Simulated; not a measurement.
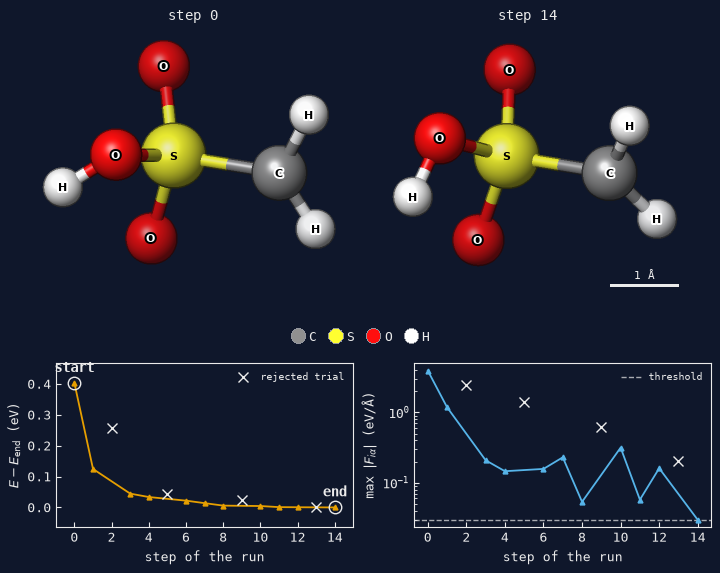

First and last geometry of a relaxation of CH3O3S (multiplicity 2) (coarse preliminary run), with the history of the run. A ball-and-stick model, seen at a tilt.

The start comes from a force field.

All numbers below come from an electronic-structure code, UKS PBE-D4/def2-SVP.

Input
```yaml
crystal:
  periodic: [false, false, false]
  atoms:
    - {symbol: C, position_ang: [0.920400, 0.701300, 0.494800]}
    - {symbol: S, position_ang: [-0.139400, -0.186000, -0.532800]}
    - {symbol: O, position_ang: [-0.703100, 0.644200, -1.601600]}
    - {symbol: O, position_ang: [0.546100, -1.456200, -0.797900]}
    - {symbol: O, position_ang: [-1.330900, -0.483100, 0.486000]}
    - {symbol: H, position_ang: [1.830200, 0.365900, 0.774200]}
    - {symbol: H, position_ang: [0.572900, 1.732500, 0.781700]}
    - {symbol: H, position_ang: [-1.604000, -1.375600, 0.339800]}
basis:
  gaussian: {orbitals: def2-SVP}
magnetization: {spin_polarized: true, initial_magnetization: 1}
hamiltonian: {xc: pbe, dispersion: d4}
relax: {f_tol: 0.03, max_steps: 200}
```

Run as
```bash
dft run in.yaml --threads 4 --pin off --events-out ev --progress --plain --max-ram 10444MiB
```

**What do the curves and the structures tell?**

It converged. Over 10 accepted moves (14 points after the start) the energy falls by 0.403 eV. Largest force component: 3.9 eV/Å at the start, 0.03 eV/Å at the end. The line search rejected the trial steps at points 2, 5, 9, 13 of the run, counted from 0. The largest moves after the best rigid fit, 0.39 Å, are those of H7 and H8. By element the largest moves are H 0.39 Å, O 0.31 Å, C 0.09 Å, S 0.07 Å. Near-neighbour distances that change, for instance: C1–H6 1.009 → 1.100 Å, S2–O5 1.596 → 1.661 Å, O5–H8 0.945 → 0.981 Å, C1–H7 1.125 → 1.100 Å. Bond angles that change, for instance: S2–C1–H6 123.3° → 117.0°, C1–S2–O4 105.4° → 109.3°, C1–S2–O3 112.3° → 108.7°. Among other motions, groups turn about S2–O5 by about 45°, C1–S2 by about 25°. The run took 17 s on 4 threads of Arm Neoverse V2 (shared host).
